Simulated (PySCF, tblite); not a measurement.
# C3H6O: bond homolysis, part 2 of 4

tblite 0.8.0 and PySCF 2.14.0. Atoms count from 0.

### Step 8. Infrared spectrum with GFN2-xTB

The job: settings as JSON, then the geometry in Å.

```
{"job": {"kind": "ir", "xc": "GFN2-xTB", "basis": "xTB"}, "charge": 0, "multiplicity": 2}
O      1.467764    -0.899761    -0.477328
C      0.419701    -0.389178     0.226410
C     -0.986809    -0.375201    -0.202613
C     -0.228881     0.923109     0.061892
H      2.203805    -0.275741    -0.482430
H     -1.748587    -0.657703     0.508719
H     -1.232026    -0.640870    -1.224181
H      0.039364     1.552146    -0.781134
H     -0.503432     1.484726     0.943196
```

What it wrote:

```text
mode    cm-1     km/mol
  1     310.0    126.13
  2     333.6     17.60
  3     387.7     23.60
  4     785.9      5.94
  5     822.6      9.56
  6     861.9      4.66
  7     984.5     41.48
  8     995.0      8.14
  9    1048.2      8.18
 10    1055.4      4.59
 11    1110.3      5.31
 12    1174.4     22.15
 13    1208.5    150.24
 14    1405.5     45.69
 15    1421.8      0.81
 16    1497.5     84.35
 17    3004.4     37.11
 18    3028.1     28.59
 19    3068.7     23.34
 20    3079.0     31.83
 21    3502.2     14.42
ZPE 185.931  H(298)-E 199.892  G(298)-E 115.395 kJ/mol  S 283.41 J/(mol K)
```

The strongest bands and the atoms that carry them (share of the mass-weighted mode):

```csv
cm⁻¹,km/mol,atoms
310,126.1,H4 77 %
984,41.5,"C3 25 %, C1 25 %, H6 14 %, H4 11 %"
1208,150.2,"H4 60 %, C1 18 %, O0 12 %"
1406,45.7,"C1 25 %, H5 22 %, H6 19 %, H8 16 %"
1498,84.3,"C1 40 %, C2 17 %, C3 17 %"
3004,37.1,H7 91 %
3028,28.6,H6 90 %
3079,31.8,"H5 80 %, H8 11 %"
```

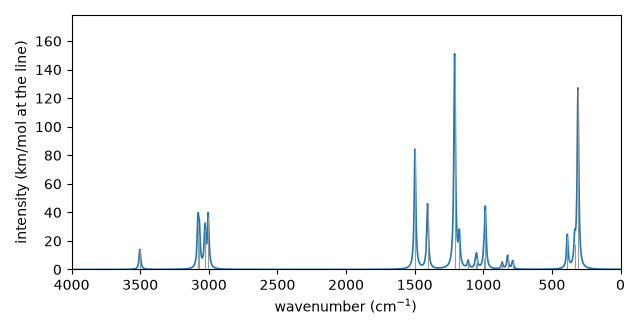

The infrared spectrum from these modes, unscaled. Lines are broadened to a width of 14 cm⁻¹ (Lorentzian).

### Step 9. Optimising the geometry at PBE0-D3(BJ)/def2-SVP

This step treats C₃H₅O radical, labelled `O[C]1CC1` (the label fixes atoms and charge, not where charge and spin sit).

The job, as its differences from that of step 8:

```diff
@@ -1,2 +1,2 @@
-{"job": {"kind": "ir", "xc": "GFN2-xTB", "basis": "xTB"}, "charge": 0, "multiplicity": 2}
+{"job": {"xc": "PBE0", "basis": "def2-SVP", "d3": "d3bj", "grid": 1, "kind": "geom"}, "charge": 0, "multiplicity": 2}
 O      1.467764    -0.899761    -0.477328
```

What it wrote:

```text
step   0  E = -192.08429204  max force = 0.012273
step   1  E = -192.08311018  max force = 0.009970
step   2  E = -192.08512481  max force = 0.004823
step   3  E = -192.08588232  max force = 0.002490
step   4  E = -192.08595090  max force = 0.001257
step   5  E = -192.08596593  max force = 0.000445
step   6  E = -192.08597042  max force = 0.000087
optimisation converged
```

Wall time 17 s (1 thread of Arm Neoverse V2, shared host).

Relaxation path: (the energy doesn't fall at every step)

```csv
step,energy from step 0 (eV),largest force component (eV/Å)
0,0.0000,0.6311
1,0.0322,0.5127
2,-0.0227,0.2480
3,-0.0433,0.1280
4,-0.0451,0.0646
5,-0.0455,0.0229
6,-0.0457,0.0045
```

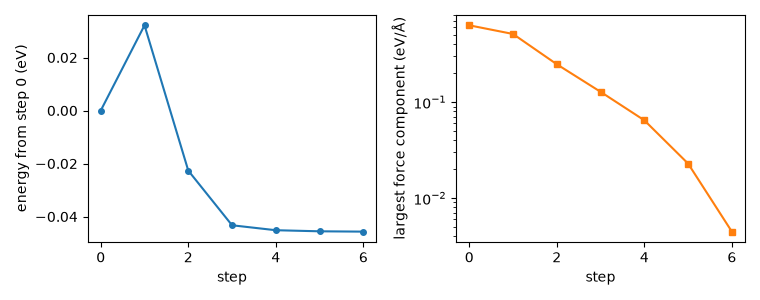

Energy and force, step by step.

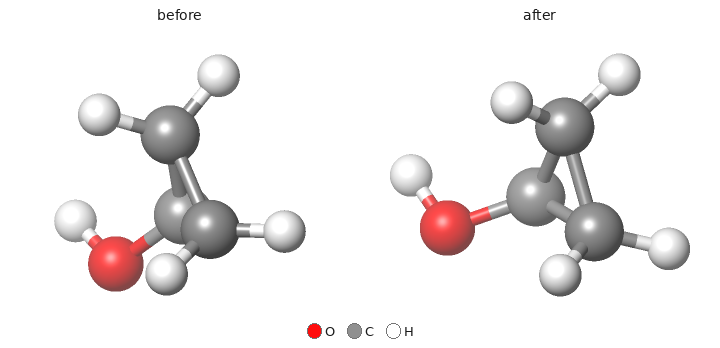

The geometry before (left) and after (right).

Distances of close pairs at the start and the end, largest changes first:

```csv
bond,before (Å),after (Å),change (Å)
C2–H5,1.080,1.096,+0.016
C3–H8,1.081,1.096,+0.015
O0–C1,1.362,1.348,-0.014
C2–H6,1.084,1.097,+0.013
C3–H7,1.086,1.098,+0.012
C1–C2,1.471,1.459,-0.011
C2–C3,1.526,1.537,+0.011
C1–C3,1.473,1.473,-0.000
```

The final coordinates are the input of the step that follows.

```csv
at the end point,value
point group (found at 0.08 Å tolerance),C1
"rotational constants (GHz, main isotopes)","18.780, 7.161, 5.840"
dipole moment (D),1.45
⟨S²⟩,0.753
```

### Step 10. Harmonic vibrations (C3H5O radical, O[C]1CC1): PBE0-D3(BJ)/def2-SVP

The job: settings as JSON, then the geometry in Å.

```
{"job": {"xc": "PBE0", "basis": "def2-SVP", "d3": "d3bj", "grid": 2, "kind": "hessian"}, "charge": 0, "multiplicity": 2}
O      1.476249    -0.296830    -1.039430
C      0.624823    -0.200114     0.001274
C     -0.760193    -0.658010    -0.029901
C     -0.415866     0.819229     0.218367
H      2.064156     0.467946    -1.017463
H     -1.156103    -1.236734     0.811926
H     -1.198660    -0.912949    -1.002217
H     -0.635950     1.524652    -0.593089
H     -0.578711     1.222711     1.223807
```

What it wrote:

```text
coarse grid: 7448 points
cycle   1  E = -191.9963796282  dE =  5.704e-01  |g| = 3.667e-01  |ddm| = 2.230e+00
cycle   2  E = -191.9621549720  dE =  3.422e-02  |g| = 4.878e-01  |ddm| = 8.508e-01
cycle   3  E = -192.0511269817  dE = -8.897e-02  |g| = 6.030e-02  |ddm| = 5.473e-01
cycle   4  E = -192.0526041704  dE = -1.477e-03  |g| = 2.154e-02  |ddm| = 8.030e-02
cycle   5  E = -192.0528758676  dE = -2.717e-04  |g| = 5.011e-03  |ddm| = 2.682e-02
cycle   6  E = -192.0528981684  dE = -2.230e-05  |g| = 2.129e-03  |ddm| = 9.623e-03
cycle   7  E = -192.0529015550  dE = -3.387e-06  |g| = 9.812e-04  |ddm| = 4.314e-03
final grid: 71696 points
cycle   8  E = -192.0859514653  dE = -1.537e-05  |g| = 4.883e-03  |ddm| = 1.430e-02
cycle   9  E = -192.0859415394  dE =  9.926e-06  |g| = 6.978e-03  |ddm| = 1.051e-02
cycle  10  E = -192.0859625105  dE = -2.097e-05  |g| = 6.190e-04  |ddm| = 6.424e-03
cycle  11  E = -192.0859626746  dE = -1.641e-07  |g| = 8.028e-05  |ddm| = 7.367e-04
cycle  12  E = -192.0859626809  dE = -6.271e-09  |g| = 2.830e-05  |ddm| = 1.622e-04
cycle  13  E = -192.0859626821  dE = -1.175e-09  |g| = 1.358e-05  |ddm| = 8.704e-05
cycle  14  E = -192.0859626822  dE = -1.451e-10  |g| = 7.226e-06  |ddm| = 3.012e-05
cycle  15  E = -192.0859626823  dE = -3.337e-11  |g| = 1.055e-06  |ddm| = 1.129e-05
converged SCF energy = -192.0859626823

mode    cm-1
  1     347.8
  2     390.7
  3     440.1
  4     763.7
  5     798.4
  6     848.4
  7     988.7
  8     993.3
  9    1028.0
 10    1078.3
 11    1146.7
 12    1164.7
 13    1302.3
 14    1408.7
 15    1413.5
 16    1549.5
 17    3116.4
 18    3122.6
 19    3209.9
 20    3219.2
 21    3857.8
ZPE 192.530  H(298)-E 206.107  G(298)-E 122.378 kJ/mol  S 280.83 J/(mol K)
```

Run time: 2.2 min. Hardware: 1 thread of Arm Neoverse V2, shared host; peak memory 1.4 GiB.

Zero-point energy 192.53 kJ/mol (xTB gave 185.93).

### Step 11. Single point (C3H5O radical, O[C]1CC1): M06-2X/def2-TZVP

Geometry: PBE0-D3(BJ)/def2-SVP.

The job, as its differences from that of step 10:

```diff
@@ -1,2 +1,2 @@
-{"job": {"xc": "PBE0", "basis": "def2-SVP", "d3": "d3bj", "grid": 2, "kind": "hessian"}, "charge": 0, "multiplicity": 2}
+{"job": {"kind": "sp", "xc": "M06-2X", "basis": "def2-TZVP", "grid": 3}, "charge": 0, "multiplicity": 2}
 O      1.476249    -0.296830    -1.039430
```

What it wrote:

```text
coarse grid: 33080 points
cycle   1  E = -192.3794751360  dE =  7.552e-01  |g| = 3.426e-01  |ddm| = 1.623e+00
cycle   2  E = -192.3821074628  dE = -2.632e-03  |g| = 3.750e-01  |ddm| = 6.978e-01
cycle   3  E = -192.4288070816  dE = -4.670e-02  |g| = 4.776e-02  |ddm| = 3.806e-01
cycle   4  E = -192.4299757574  dE = -1.169e-03  |g| = 2.008e-02  |ddm| = 5.463e-02
cycle   5  E = -192.4302963215  dE = -3.206e-04  |g| = 7.870e-03  |ddm| = 2.794e-02
cycle   6  E = -192.4303862531  dE = -8.993e-05  |g| = 3.262e-03  |ddm| = 1.505e-02
cycle   7  E = -192.4304047844  dE = -1.853e-05  |g| = 1.213e-03  |ddm| = 9.132e-03
cycle   8  E = -192.4304067424  dE = -1.958e-06  |g| = 5.898e-04  |ddm| = 2.924e-03
final grid: 105480 points
cycle   9  E = -192.4309635008  dE = -5.829e-06  |g| = 9.602e-04  |ddm| = 1.203e-02
cycle  10  E = -192.4309638256  dE = -3.248e-07  |g| = 7.868e-04  |ddm| = 2.578e-03
cycle  11  E = -192.4309641374  dE = -3.118e-07  |g| = 1.522e-04  |ddm| = 7.764e-04
cycle  12  E = -192.4309641776  dE = -4.021e-08  |g| = 1.073e-04  |ddm| = 5.483e-04
cycle  13  E = -192.4309641860  dE = -8.440e-09  |g| = 3.631e-05  |ddm| = 2.258e-04
converged SCF energy = -192.4309641860
```

Wall time 19 s (1 thread of Arm Neoverse V2, shared host).

### Step 12. Geometry optimisation with GFN2-xTB

This step treats C₃H₅O radical, labelled `O[C@@H]1[CH]C1` (the label fixes atoms and charge, not where charge and spin sit).

The job: settings as JSON, then the geometry in Å.

```
{"job": {"kind": "relax", "xc": "GFN2-xTB", "basis": "xTB"}, "charge": 0, "multiplicity": 2}
O      1.396800    -0.827100    -0.619400
C      0.424600    -0.377200     0.276300
C     -0.959500    -0.377200    -0.164900
C     -0.257400     0.943600     0.061900
H      2.193100    -0.341700    -0.433000
H      0.601800    -0.694500     1.331800
H     -1.136200    -0.649800    -1.221600
H      0.064400     1.509600    -0.792100
H     -0.520400     1.525200     0.951000
```

What it wrote:

```text
step      E/eV     max force
  0    -350.85773    2.135
  1    -350.96057    1.084
  2    -350.99009    0.466
  3    -351.00165    0.459
  4    -351.01322    0.297
  5    -351.02075    0.267
  6    -351.02677    0.268
  7    -351.03203    0.244
  8    -351.03815    0.259
  9    -351.04301    0.181
 10    -351.04566    0.106
 11    -351.04671    0.086
 12    -351.04739    0.076
 13    -351.04806    0.067
 14    -351.04861    0.059
 15    -351.04911    0.069
 16    -351.04973    0.103
 17    -351.05057    0.112
 18    -351.05150    0.095
 19    -351.05225    0.072
 20    -351.05277    0.066
 21    -351.05325    0.062
 22    -351.05376    0.070
 23    -351.05417    0.056
 24    -351.05442    0.046
 25    -351.05461    0.047
 26    -351.05486    0.045
 27    -351.05515    0.050
 28    -351.05542    0.045
 29    -351.05562    0.043
 30    -351.05585    0.050
 31    -351.05616    0.066
 32    -351.05651    0.069
 33    -351.05669    0.100
 34    -351.05694    0.082
 35    -351.05709    0.057
 36    -351.05731    0.028
 37    -351.05746    0.030
 38    -351.05757    0.021
 39    -351.05760    0.014
 40    -351.05762    0.016
 41    -351.05764    0.014
 42    -351.05766    0.009
```

The steps of the relaxation: (not every step is listed)

```csv
step,energy from step 0 (eV),largest force (eV/Å)
0,0.0000,2.1354
1,-0.1028,1.0837
2,-0.1324,0.4656
3,-0.1439,0.4588
4,-0.1555,0.2969
5,-0.1630,0.2669
6,-0.1690,0.2678
7,-0.1743,0.2440
8,-0.1804,0.2594
10,-0.1879,0.1064
12,-0.1897,0.0763
14,-0.1909,0.0591
16,-0.1920,0.1027
18,-0.1938,0.0947
20,-0.1950,0.0658
22,-0.1960,0.0697
24,-0.1967,0.0460
26,-0.1971,0.0450
28,-0.1977,0.0454
30,-0.1981,0.0499
32,-0.1988,0.0688
34,-0.1992,0.0816
36,-0.1996,0.0282
37,-0.1997,0.0298
38,-0.1998,0.0207
39,-0.1999,0.0136
40,-0.1999,0.0157
41,-0.1999,0.0143
42,-0.1999,0.0086
```

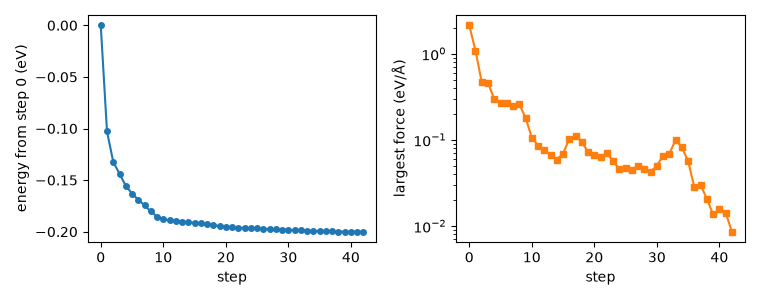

Energy and largest force along the relaxation.

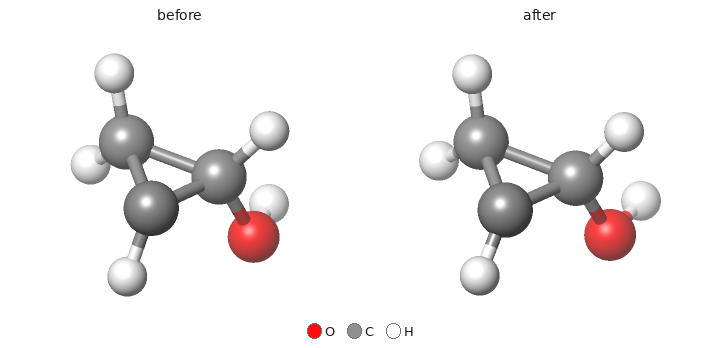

Before and after, at one scale.

Close pairs (by a distance rule), those that changed most:

```csv
bond,before (Å),after (Å),change (Å)
C2–C3,1.513,1.465,-0.048
C2–H6,1.106,1.069,-0.036
C1–C3,1.502,1.532,+0.030
C1–H5,1.116,1.089,-0.027
O0–H4,0.951,0.964,+0.013
C3–H8,1.094,1.082,-0.013
C3–H7,1.074,1.085,+0.011
C1–C2,1.453,1.457,+0.004
```

The end geometry stands in the next job.

### Step 13. Vibrational analysis with GFN2-xTB

The job: settings as JSON, then the geometry in Å.

```
{"job": {"kind": "ir", "xc": "GFN2-xTB", "basis": "xTB"}, "charge": 0, "multiplicity": 2}
O      1.466510    -0.777695    -0.635077
C      0.455201    -0.378420     0.239164
C     -0.919926    -0.335431    -0.240403
C     -0.280534     0.951046     0.045473
H      2.321052    -0.490262    -0.293889
H      0.639920    -0.658506     1.275486
H     -1.316842    -0.690752    -1.167463
H     -0.034073     1.603102    -0.785563
H     -0.524265     1.487758     0.952264
```

What it wrote:

```text
mode    cm-1     km/mol
  1     234.5    166.06
  2     365.6     19.02
  3     393.0      8.81
  4     632.4     53.14
  5     830.0     15.28
  6     862.4     11.60
  7     901.7     12.94
  8     966.2      5.20
  9    1013.6      7.37
 10    1049.0      7.72
 11    1052.6      6.98
 12    1163.5     76.59
 13    1193.9    143.36
 14    1279.1     10.76
 15    1377.7     15.47
 16    1439.9     26.39
 17    2942.3     43.74
 18    3014.8     25.59
 19    3045.3     16.90
 20    3161.7     28.12
 21    3524.3      8.56
ZPE 182.092  H(298)-E 196.469  G(298)-E 111.297 kJ/mol  S 285.67 J/(mol K)
```

Which atoms move in the most intense modes:

```csv
cm⁻¹,km/mol,atoms
234,166.1,H4 91 %
632,53.1,"H6 60 %, H8 14 %"
1164,76.6,"C1 33 %, O0 18 %, C2 17 %, C3 13 %"
1194,143.4,"H4 65 %, H5 13 %"
1440,26.4,"C1 24 %, C3 24 %, C2 16 %, H7 16 %"
2942,43.7,H5 92 %
3015,25.6,H7 92 %
3162,28.1,H6 92 %
```

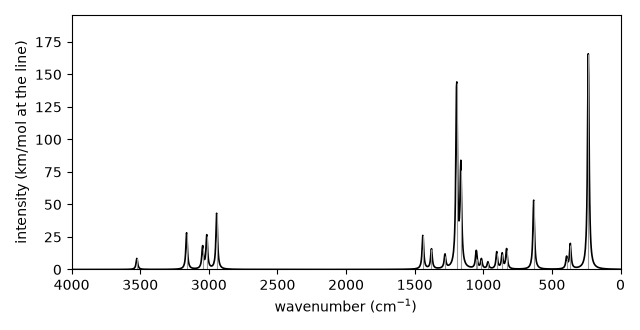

The infrared spectrum from these modes, unscaled. Lines are broadened to a width of 14 cm⁻¹ (Lorentzian).

### Step 14. Optimising the geometry at PBE0-D3(BJ)/def2-SVP

This step treats C₃H₅O radical, labelled `O[C@@H]1[CH]C1` (the label fixes atoms and charge, not where charge and spin sit).

The job, as its differences from that of step 13:

```diff
@@ -1,2 +1,2 @@
-{"job": {"kind": "ir", "xc": "GFN2-xTB", "basis": "xTB"}, "charge": 0, "multiplicity": 2}
+{"job": {"xc": "PBE0", "basis": "def2-SVP", "d3": "d3bj", "grid": 1, "kind": "geom"}, "charge": 0, "multiplicity": 2}
 O      1.466510    -0.777695    -0.635077
```

What it wrote:

```text
step   0  E = -192.07183507  max force = 0.013605
step   1  E = -192.07230937  max force = 0.007278
step   2  E = -192.07285770  max force = 0.003422
step   3  E = -192.07302966  max force = 0.002542
step   4  E = -192.07309594  max force = 0.001915
step   5  E = -192.07312106  max force = 0.000834
step   6  E = -192.07313889  max force = 0.000470
step   7  E = -192.07314497  max force = 0.000355
optimisation converged
```

It took 19 s on 1 thread of Arm Neoverse V2, shared host.

Step by step:

```csv
step,energy from step 0 (eV),largest force component (eV/Å)
0,0.0000,0.6996
1,-0.0129,0.3742
2,-0.0278,0.1760
3,-0.0325,0.1307
4,-0.0343,0.0985
5,-0.0350,0.0429
6,-0.0355,0.0242
7,-0.0356,0.0183
```

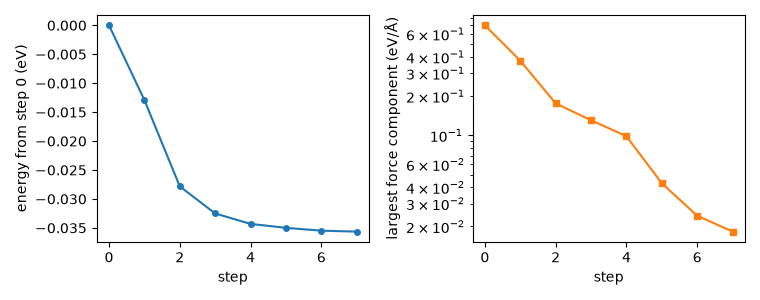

Energy and largest force along the relaxation.

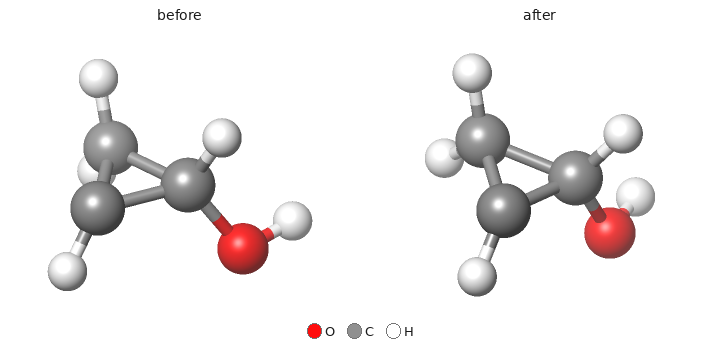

The geometry before (left) and after (right).

Close pairs (by a distance rule), those that changed most:

```csv
bond,before (Å),after (Å),change (Å)
C2–H6,1.069,1.091,+0.021
C3–H8,1.082,1.098,+0.017
C1–H5,1.089,1.103,+0.014
C3–H7,1.085,1.098,+0.013
O0–C1,1.395,1.383,-0.012
C2–C3,1.465,1.467,+0.003
C1–C2,1.457,1.455,-0.002
C1–C3,1.532,1.530,-0.002
```

The next job starts from the end point, and lists it.

```csv
at the end point,value
point group (found at 0.08 Å tolerance),C1
"rotational constants (GHz, main isotopes)","18.651, 7.093, 6.195"
dipole moment (D),1.67
⟨S²⟩,0.754
```

(Continued in part 3 of 4.)
